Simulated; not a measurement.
# CH3ClN2OSi: molecular dynamics, part 2 of 2

The plan is to follow the molecule's vibrations and see whether its bonds hold. The start is relaxed first. Runs: 100 steps of 1 fs under a Langevin thermostat, set from 2000 K to 6000 K by a schedule; 40 steps of 4 fs at constant energy, with velocities drawn for 200 K; 100 steps of 0.5 fs under a Langevin thermostat at 1000 K. SMILES of the start: N=C1N[Si]1(O)Cl.

UKS BLYP-D4/STO-3G. Earlier steps stand in the parts before.

## (9) The trajectory

One step in 3; energies are changes from step 0:

| time (fs) | T (K) | potential energy change (meV/atom) | total energy change (meV/atom) |
| --- | --- | --- | --- |
| 0.0 | 200 | 0.0 | 0.00 |
| 12.0 | 42913 | 1346.3 | 5640.49 |
| 24.0 | 471594 | 1941.2 | 49333.05 |
| 36.0 | 468395 | 2245.1 | 49315.26 |
| 48.0 | 466863 | 2891.6 | 49807.87 |
| 60.0 | 464421 | 3126.2 | 49796.96 |
| 72.0 | 465977 | 2973.2 | 49800.40 |
| 84.0 | 473431 | 3032.5 | 50609.25 |
| 96.0 | 486078 | 3381.8 | 52230.02 |
| 108.0 | 483954 | 3597.2 | 52231.93 |
| 120.0 | 482147 | 3780.6 | 52233.58 |
| 132.0 | 481301 | 3864.9 | 52232.79 |
| 144.0 | 480742 | 3891.1 | 52231.79 |
| 156.0 | 480418 | 3923.7 | 52231.88 |
| 160.0 | 480343 | 3931.5 | 52232.11 |

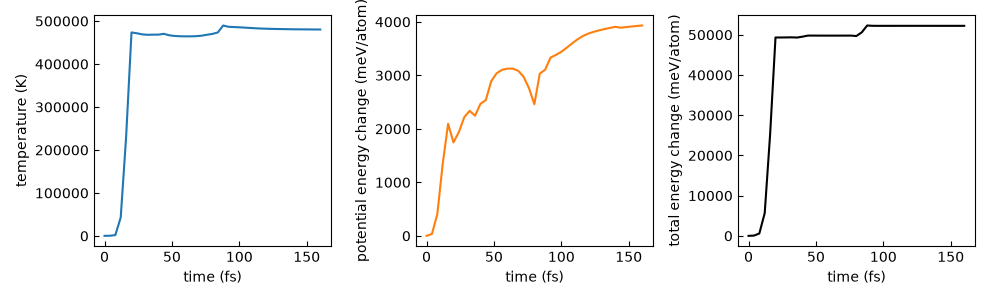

Time series of the run, each on its own scale.

Bonds that form or break, judged by distance (formed within 1.15 times the sum of covalent radii and held on average over 12 fs, broken when stretched by half; pairs already stretched at the start don't count as bonds):

| time (fs) | bond | event |
| --- | --- | --- |
| 12.0 | N3–H8 | breaks |
| 16.0 | O5–H9 | breaks |
| 20.0 | N1–H7 | breaks |
| 36.0 | N1–C2 | breaks |
| 44.0 | C2–Si4 | breaks |
| 44.0 | Si4–O5 | breaks |
| 92.0 | C2–N3 | breaks |
| 116.0 | N3–Si4 | breaks |
| 140.0 | Si4–Cl6 | breaks |

Reading of run 2. The run blows up, reaching 489637 K, so it describes no real motion.

## (10) Run 3

100 steps of 0.5 fs under a Langevin thermostat at 1000 K, from the relaxed start.

input.yaml reads:

```yaml
crystal:
  periodic: [false, false, false]
  atoms:
    - { symbol: "N", position_ang: [1.131225, -1.829413, 0.958766] }
    - { symbol: C, position_ang: [0.549753, -0.7858, 0.395825] }
    - { symbol: "N", position_ang: [0.388144, -0.388031, -0.975472] }
    - { symbol: Si, position_ang: [-0.300062, 0.873564, 0.033373] }
    - { symbol: O, position_ang: [-1.896766, 1.384569, -0.353679] }
    - { symbol: Cl, position_ang: [0.743338, 2.730658, 0.098639] }
    - { symbol: H, position_ang: [1.011667, -1.732752, 2.030874] }
    - { symbol: H, position_ang: [0.893424, -0.790908, -1.815214] }
    - { symbol: H, position_ang: [-2.432323, 0.491814, -0.390212] }
magnetization:
  spin_polarized: true
basis:
  gaussian: { orbitals: STO-3G }
hamiltonian:
  xc: blyp
  dispersion: d4
md:
  timestep: 0.5
  n_steps: 100
  ensemble: nvt_langevin
  temperature: 1000.0
  initial_velocities: maxwell_boltzmann
  seed: 55487
  friction: 0.02
```

Started as:

```
> dft run input.yaml --threads 1 --pin off --max-ram 2048MiB --backend cpu --events-out ev --progress --plain --runs-dir out
```

Log, cut to the lines that bear on the results:

```text
Warning: RAYON_NUM_THREADS=1 ignored (pool sized by the plan → 1); use --threads N
[...]
Functional definition: BLYP
[...]
573 factors; integrals over basis functions are off by at most 1.2e-5 eV
[...]
mean field -26199.73998768 eV, -962.8226857256 hartree, gradient 2.5e-5 eV, S^2 0.000000; 0 other end points of the search recorded, 0 dependent functions left out
[...]
reference -26199.74026274 eV, -962.8226958340 hartree; 31, 31 occupied and 10, 10 virtual orbitals, 573 factors
md step     0: t =     0.00 fs  T =   888.9 K  F+E_penalty+E_count = -26200.26463596 eV  E_kin = 1.034080 eV  (29 SCF iters)
[...]
md step    12: t =     6.00 fs  T =   803.2 K  F+E_penalty+E_count = -26199.86945562 eV  E_kin = 0.934339 eV  (31 SCF iters, 3 dispersion substeps)
[...]
md step    24: t =    12.00 fs  T =   736.4 K  F+E_penalty+E_count = -26199.53492433 eV  E_kin = 0.856708 eV  (31 SCF iters, 3 dispersion substeps)
[...]
md step    36: t =    18.00 fs  T =   676.3 K  F+E_penalty+E_count = -26199.56364014 eV  E_kin = 0.786810 eV  (31 SCF iters, 3 dispersion substeps)
[...]
md step    48: t =    24.00 fs  T =  1008.3 K  F+E_penalty+E_count = -26199.72270624 eV  E_kin = 1.173052 eV  (31 SCF iters, 3 dispersion substeps)
md step    49: t =    24.50 fs  T =   971.1 K  F+E_penalty+E_count = -26199.72926442 eV  E_kin = 1.129692 eV  (32 SCF iters, 3 dispersion substeps)
md step    50: t =    25.00 fs  T =   996.3 K  F+E_penalty+E_count = -26199.74291087 eV  E_kin = 1.159000 eV  (31 SCF iters, 3 dispersion substeps)
```

## (11) The output, continued: dynamics from the start

The log, continued, cut to the lines that bear on the results:

```text
md step    51: t =    25.50 fs  T =  1057.6 K  F+E_penalty+E_count = -26199.76172399 eV  E_kin = 1.230402 eV  (31 SCF iters, 3 dispersion substeps)
[...]
md step    63: t =    31.50 fs  T =   804.9 K  F+E_penalty+E_count = -26199.65094702 eV  E_kin = 0.936412 eV  (31 SCF iters, 3 dispersion substeps)
[...]
md step    75: t =    37.50 fs  T =   498.1 K  F+E_penalty+E_count = -26199.41438248 eV  E_kin = 0.579403 eV  (31 SCF iters, 3 dispersion substeps)
[...]
md step    87: t =    43.50 fs  T =   613.0 K  F+E_penalty+E_count = -26199.42785935 eV  E_kin = 0.713075 eV  (32 SCF iters, 3 dispersion substeps)
[...]
md step    99: t =    49.50 fs  T =   658.1 K  F+E_penalty+E_count = -26199.52755429 eV  E_kin = 0.765622 eV  (31 SCF iters, 3 dispersion substeps)
[...]
md step   100: t =    50.00 fs  T =   661.3 K  F+E_penalty+E_count = -26199.54061278 eV  E_kin = 0.769276 eV  (31 SCF iters, 3 dispersion substeps)
Total energy: -26199.54088691 eV, -962.8153689072 hartree
Atom 0 at     0.950328    -1.428958     1.220842 Å, force     0.256262    -1.090390    -3.037613 eV/Å
Atom 1 at     0.339204    -0.513024     0.502787 Å, force     0.734637    -1.408362     1.645247 eV/Å
Atom 2 at     0.080056    -0.399903    -0.904484 Å, force    -1.710090     2.358427     1.563428 eV/Å
Atom 3 at    -0.448180     1.063461     0.047351 Å, force     0.684525     0.667286    -0.307360 eV/Å
Atom 4 at    -2.152657     1.500244     0.070389 Å, force     2.018860     1.817479     0.174368 eV/Å
Atom 5 at     0.978899     2.700851     0.229378 Å, force    -0.821638    -0.221834    -0.311503 eV/Å
Atom 6 at     0.968358    -1.260236     2.232453 Å, force    -0.289859     0.945797     2.158773 eV/Å
Atom 7 at     0.497854    -0.877704    -1.709047 Å, force     0.897969    -0.842870    -1.203457 eV/Å
Atom 8 at    -2.386635     0.565637    -0.191702 Å, force    -1.770666    -2.225533    -0.681882 eV/Å
Dipole moment:    -0.545319    -0.149830    -0.208912 e Å
```

It took 2.9 min on 1 thread of Intel Xeon 6975P-C (Granite Rapids), shared host; peak memory 0.14 GiB.

## (12) What the atoms did

The trajectory, every 6 steps (energies from step 0):

| time (fs) | T (K) | potential energy change (meV/atom) |
| --- | --- | --- |
| 0.0 | 889 | 0.0 |
| 3.0 | 790 | 19.9 |
| 6.0 | 803 | 43.9 |
| 9.0 | 795 | 65.9 |
| 12.0 | 736 | 81.1 |
| 15.0 | 617 | 88.7 |
| 18.0 | 676 | 77.9 |
| 21.0 | 873 | 64.4 |
| 24.0 | 1008 | 60.2 |
| 27.0 | 1058 | 52.3 |
| 30.0 | 850 | 61.3 |
| 33.0 | 772 | 78.4 |
| 36.0 | 523 | 93.4 |
| 39.0 | 581 | 91.9 |
| 42.0 | 677 | 91.7 |
| 45.0 | 561 | 97.3 |
| 48.0 | 713 | 80.9 |
| 50.0 | 661 | 80.4 |

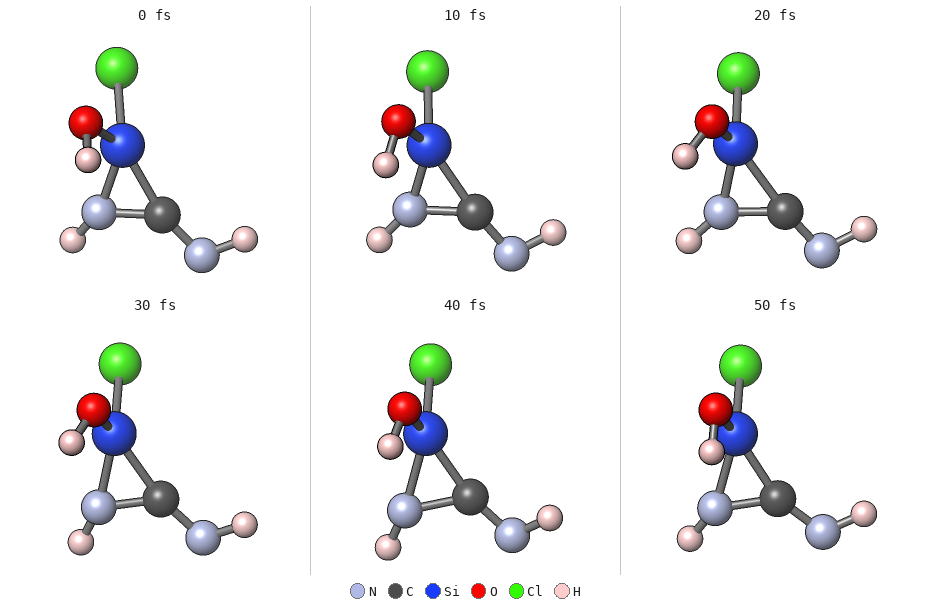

The system at six times, viewed from a free direction. Sticks join atoms within a bonding distance in each frame.

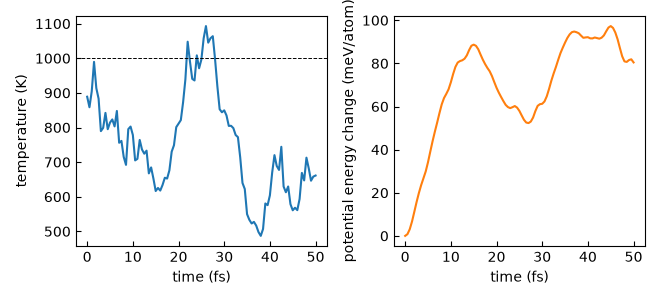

Time series of the run, each on its own scale. The dashed line is the set temperature.

## (13) Snapshots as a file

Positions (Å) and forces (eV/Å):

```xyz
9
time_fs=6.0 T=803 dE=0.3952
N     1.169   -1.813    0.950   -0.220    1.467    0.694
C     0.478   -0.761    0.465    1.410   -0.635   -0.635
N     0.372   -0.334   -0.930    0.710   -2.802   -2.343
Si   -0.317    0.879   -0.001   -0.453    1.566    1.315
O    -1.928    1.398   -0.306   -0.045   -0.787   -0.229
Cl    0.762    2.690    0.104    0.143    0.404    0.071
H     1.348   -1.533    2.013   -0.580   -0.676   -0.609
H     0.719   -0.843   -1.854   -0.562    0.921    1.665
H    -2.305    0.453   -0.587   -0.403    0.544    0.071
9
time_fs=12.5 T=724 dE=0.7329
N     1.170   -1.753    0.982    0.699    0.682    1.089
C     0.424   -0.740    0.544    1.136    0.760   -1.510
N     0.326   -0.331   -0.891   -0.502   -1.488    0.346
Si   -0.344    0.917   -0.026    0.503    0.356    2.260
O    -1.940    1.406   -0.228   -0.925   -0.142   -0.590
Cl    0.791    2.656    0.121    0.411    0.994    0.055
H     1.536   -1.474    2.010   -1.223   -0.644   -0.825
H     0.503   -0.782   -1.798    0.471   -0.827   -0.950
H    -2.267    0.559   -0.753   -0.569    0.310    0.126
9
time_fs=19.0 T=749 dE=0.6670
N     1.149   -1.701    1.031    0.582   -0.897   -0.341
C     0.435   -0.717    0.561   -0.302    2.065   -1.821
N     0.276   -0.373   -0.848   -0.924   -0.116   -0.472
Si   -0.383    0.959   -0.038    2.120   -1.677    2.206
O    -1.970    1.399   -0.147   -2.075    0.198   -0.996
Cl    0.830    2.643    0.142    0.366    1.058   -0.057
H     1.358   -1.430    2.026   -0.081   -0.237    1.583
H     0.437   -0.803   -1.778    0.515   -0.845   -0.566
H    -2.319    0.706   -0.860   -0.200    0.451    0.465
9
time_fs=25.0 T=996 dE=0.5217
N     1.130   -1.669    1.079   -0.465    0.622    1.308
C     0.446   -0.663    0.513    0.595   -0.383    2.509
N     0.215   -0.426   -0.832   -0.255   -0.618   -4.521
Si   -0.413    0.979   -0.049    2.210   -1.574    1.693
O    -2.014    1.415   -0.079   -1.906    0.214   -0.906
Cl    0.884    2.643    0.172   -0.121    0.529   -0.269
H     1.111   -1.507    2.203   -0.092   -0.046   -1.698
H     0.518   -0.987   -1.733   -0.259    0.773    1.368
H    -2.467    0.739   -0.753    0.293    0.482    0.515
9
time_fs=31.0 T=805 dE=0.5827
N     1.082   -1.611    1.127   -0.639    0.200   -0.586
C     0.460   -0.602    0.504   -0.638   -0.695    1.251
N     0.150   -0.476   -0.886    0.199    0.385    0.274
Si   -0.419    0.997   -0.026    0.810   -1.555    0.573
O    -2.062    1.436   -0.032    0.931    2.001    0.943
Cl    0.921    2.659    0.201   -0.371    0.354   -0.316
H     0.820   -1.601    2.181    0.380    0.579   -0.039
H     0.652   -1.120   -1.553    0.010    0.232   -0.942
H    -2.590    0.790   -0.577   -0.681   -1.502   -1.158
9
time_fs=37.5 T=498 dE=0.8503
N     1.019   -1.548    1.147    0.161   -1.063    0.381
C     0.442   -0.553    0.536   -1.801    0.300   -2.984
N     0.104   -0.494   -0.942    0.233    1.104    3.119
Si   -0.420    1.020    0.009   -0.133   -1.500   -0.639
O    -2.124    1.474    0.016    0.380   -0.187   -0.499
Cl    0.947    2.678    0.214   -0.523    0.224   -0.212
H     0.659   -1.467    2.148    0.616    0.074    1.117
H     0.655   -1.164   -1.562    0.020    0.542   -0.692
H    -2.672    0.690   -0.457    1.047    0.506    0.410
9
time_fs=44.0 T=630 dE=0.8538
N     0.982   -1.495    1.177   -1.195    0.820    1.837
C     0.375   -0.494    0.507    0.923   -3.435    0.285
N     0.089   -0.466   -0.933   -0.632    1.840    1.148
Si   -0.430    1.041    0.043   -0.477    0.852   -1.276
O    -2.171    1.511    0.041    1.876   -1.104   -0.548
Cl    0.974    2.697    0.222   -0.778   -0.213   -0.210
H     0.703   -1.327    2.292    0.902   -0.015   -2.059
H     0.538   -1.068   -1.716   -0.052    0.665    0.606
H    -2.448    0.565   -0.362   -0.568    0.592    0.216
9
time_fs=50.0 T=661 dE=0.7240
N     0.950   -1.429    1.221    0.256   -1.090   -3.038
C     0.339   -0.513    0.503    0.735   -1.408    1.645
N     0.080   -0.400   -0.904   -1.710    2.358    1.563
Si   -0.448    1.063    0.047    0.684    0.667   -0.307
O    -2.153    1.500    0.070    2.019    1.817    0.174
Cl    0.979    2.701    0.229   -0.822   -0.222   -0.311
H     0.968   -1.260    2.232   -0.290    0.946    2.159
H     0.498   -0.878   -1.709    0.898   -0.843   -1.204
H    -2.387    0.566   -0.192   -1.771   -2.225   -0.682
```

Reading of run 3. Against a set 1000 K the second half averages 713 K with a spread of 168 K; 81 meV/atom has gone into potential energy, and a thermostat that acts over some 50 fs has not made it up in 50 fs. The bonding pattern survives the run.

## (14) Outcome

This closing draws on all 2 parts.

| quantity | value |
| --- | --- |
| relaxation of the start | 16 moves, 2.537 eV lower |
| run 1: length | 100 steps of 1 fs |
| run 1: temperature, first and last step | 1778 and 1644 K |
| run 1: temperature, second half | mean 1346 K, from 955 to 1962 K |
| run 1: potential energy, second half | +141 meV/atom from this run's first step |
| run 1: bonds formed or broken | 0 |
| run 2: length | 40 steps of 4 fs |
| run 2: temperature, first and last step | 200 and 480343 K |
| run 2: temperature, second half | mean 481779 K, from 470087 to 489637 K |
| run 2: potential energy, second half | +3616 meV/atom from this run's first step |
| run 2: largest change of the total energy | 52311.44 meV/atom |
| run 2: bonds formed or broken | 9 |
| run 3: length | 100 steps of 0.5 fs |
| run 3: temperature, first and last step | 889 and 661 K |
| run 3: temperature, second half | mean 713 K, from 487 to 1093 K |
| run 3: potential energy, second half | +81 meV/atom from this run's first step |
| run 3: bonds formed or broken | 0 |

In words: Mean temperatures of the second halves: 1346 K, none that means anything (unstable run), 713 K. Bonds changed in run 2 (an artefact of the unstable or too long step). Averages from a run of 50 fs with 9 atoms are rough. The nuclei move classically, without zero-point motion, which matters most for hydrogen. In so small a basis the energies are only a sketch.
